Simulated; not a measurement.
# At⁺: atomic calculation

System: At⁺ (Z = 85, 84 electrons) in the configuration [Xe] 4f14 5d10 6s2 6p4 (open shells shared over both j by 2j + 1). The speed of light is set to 205.554 atomic units.
Method: Dirac Kohn-Sham, PBE, spin-unpolarised, spherical densities, point nucleus (the in-house radial solver).

The input:
```
Z 85
configuration [Hg] 6p4
relativity Dirac
functional pbe,pbe
spin unpolarised
j_filling average
nucleus point
c 205.554
```

Energies in input and log are in hartree, lengths in bohr.

Output:
```
1s1/2   1   2.0000       -3280.91563198
2s1/2   1   2.0000        -572.67529919
2p1/2   1   2.0000        -551.69733403
2p3/2   1   4.0000        -515.55220862
3s1/2   1   2.0000        -139.55873889
3p1/2   1   2.0000        -129.71871616
3p3/2   1   4.0000        -121.65046012
3d3/2   1   4.0000        -104.23829466
3d5/2   1   6.0000        -102.25148597
4s1/2   1   2.0000         -32.75726561
4p1/2   1   2.0000         -28.39479906
4p3/2   1   4.0000         -26.39894933
4d3/2   1   4.0000         -18.73491672
4d5/2   1   6.0000         -18.29692036
4f5/2   1   6.0000          -8.03976420
4f7/2   1   8.0000          -7.92960151
5s1/2   1   2.0000          -6.29818959
5p1/2   1   2.0000          -4.75211275
5p3/2   1   4.0000          -4.34660964
5d3/2   1   4.0000          -1.92397005
5d5/2   1   6.0000          -1.85949131
6s1/2   1   2.0000          -0.91172233
6p1/2   1   1.3333          -0.56369089
6p3/2   1   2.6667          -0.51772163
Etot -21919.318242422127
Ekin 23330.374223206614
Encl -53381.143227798275
Eh 8527.24729850698
Exc -395.7965363374457
err 1.798167516701384e-09
it 15
```

Orbitals:

| orbital | occupation | energy (eV) | ⟨r⟩ (bohr) | outer maximum (bohr) |
| --- | --- | --- | --- | --- |
| 1s | 2 | −89278.3 | 0.01675 | 0.0108 |
| 2s | 2 | −15583.3 | 0.07002 | 0.0601 |
| 2p1/2 | 2 | −15012.4 | 0.05839 | 0.0455 |
| 2p3/2 | 4 | −14028.9 | 0.06227 | 0.0488 |
| 3s | 2 | −3797.6 | 0.1781 | 0.166 |
| 3p1/2 | 2 | −3529.8 | 0.1688 | 0.155 |
| 3p3/2 | 4 | −3310.3 | 0.1757 | 0.161 |
| 3d3/2 | 4 | −2836.5 | 0.1526 | 0.126 |
| 3d5/2 | 6 | −2782.4 | 0.1548 | 0.128 |
| 4s | 2 | −891.371 | 0.3882 | 0.367 |
| 4p1/2 | 2 | −772.662 | 0.3892 | 0.365 |
| 4p3/2 | 4 | −718.352 | 0.4036 | 0.378 |
| 4d3/2 | 4 | −509.803 | 0.4050 | 0.368 |
| 4d5/2 | 6 | −497.885 | 0.4098 | 0.372 |
| 4f5/2 | 6 | −218.773 | 0.4116 | 0.324 |
| 4f7/2 | 8 | −215.775 | 0.4141 | 0.326 |
| 5s | 2 | −171.382 | 0.8423 | 0.786 |
| 5p1/2 | 2 | −129.312 | 0.8924 | 0.819 |
| 5p3/2 | 4 | −118.277 | 0.9275 | 0.850 |
| 5d3/2 | 4 | −52.354 | 1.102 | 0.955 |
| 5d5/2 | 6 | −50.599 | 1.118 | 0.967 |
| 6s | 2 | −24.809 | 2.062 | 1.83 |
| 6p1/2 | 1.333 | −15.339 | 2.428 | 2.09 |
| 6p3/2 | 2.667 | −14.088 | 2.545 | 2.19 |

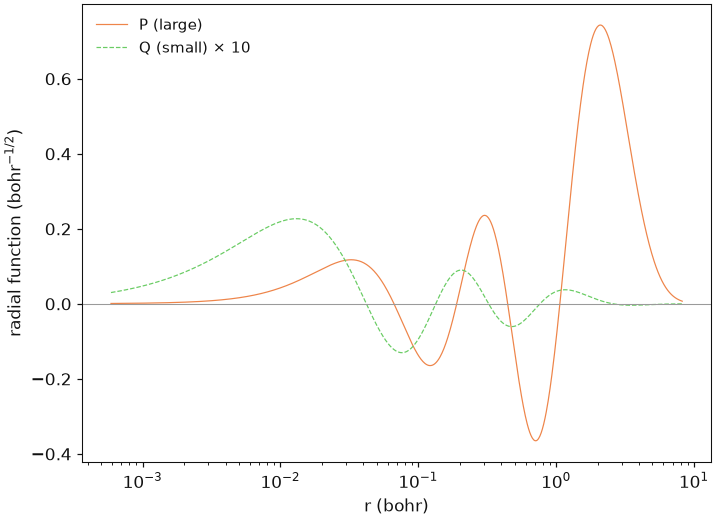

The large and small radial components of one occupied spinor. It is 6p1/2. The spinor has κ = 1: the large component has l = 1 and 4 radial nodes (r = 0.0667, 0.190, 0.446 and 1.07 bohr), the small one has l = 0. The small component carries 0.0043 % of the norm; ⟨r⟩ = 2.43 bohr and the eigenvalue is −15.3 eV. The nodes of P give n − l − 1 and its extent picks the shell; Q has as many nodes as P for κ < 0 and one more for κ > 0.

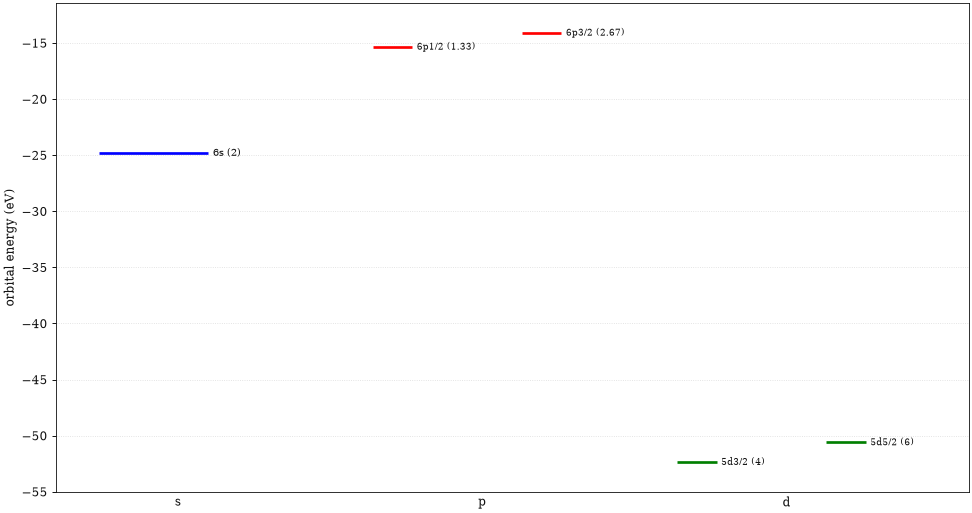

The outer levels are drawn (occupations in brackets, the lower j at the left of each column). The highest occupied level is 6p3/2 at −14.1 eV. The highest 3 occupied levels, from the top down, are 6p3/2 (−14.1 eV), 6p1/2 (−15.3 eV), 6s (−24.8 eV). Spin-orbit splittings: 6p 1.25 eV, 5d 1.75 eV.

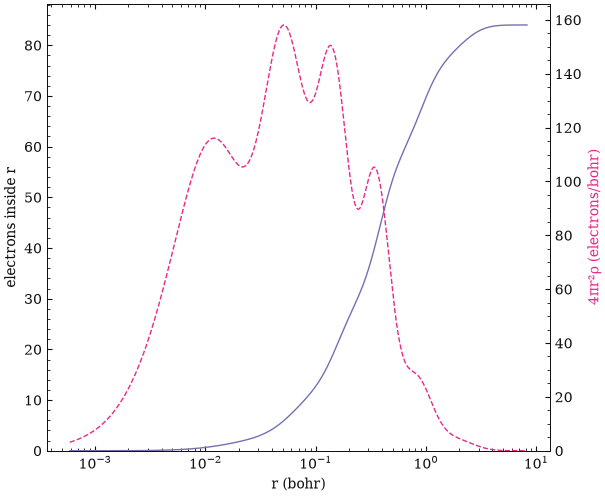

The number of electrons inside radius r (solid) and the radial density 4πr²ρ (dashed). The count levels off at 84 electrons. Half of them lie within 0.360 bohr, 90 % within 1.37 bohr and 99 % within 3.25 bohr. The radial density has minima at 0.0217, 0.0889 and 0.244 bohr, where the count stands at 2.0, 11.3 and 30.4; these part the shells that the density resolves.

Summary:

| quantity | value |
| --- | --- |
| outcome | converged |
| total energy | −21919.3182 hartree |
| kinetic energy | 23330.3742 hartree |
| electron–nucleus energy | −53381.1432 hartree |
| Hartree energy | 8527.2473 hartree |
| exchange–correlation energy | −395.796536 hartree |
| radius at density 0.001 e/bohr³ | 4.37 bohr |
| SCF iterations | 15 |
| hardware | 1 CPU thread, shared host |

Remarks:

The speed of light is 1.5 times its true value, so the relativistic shifts and splittings are not those of the real element.

Time and hardware: the run behind this took 0.19 s (wall time) on one thread (processor not recorded).
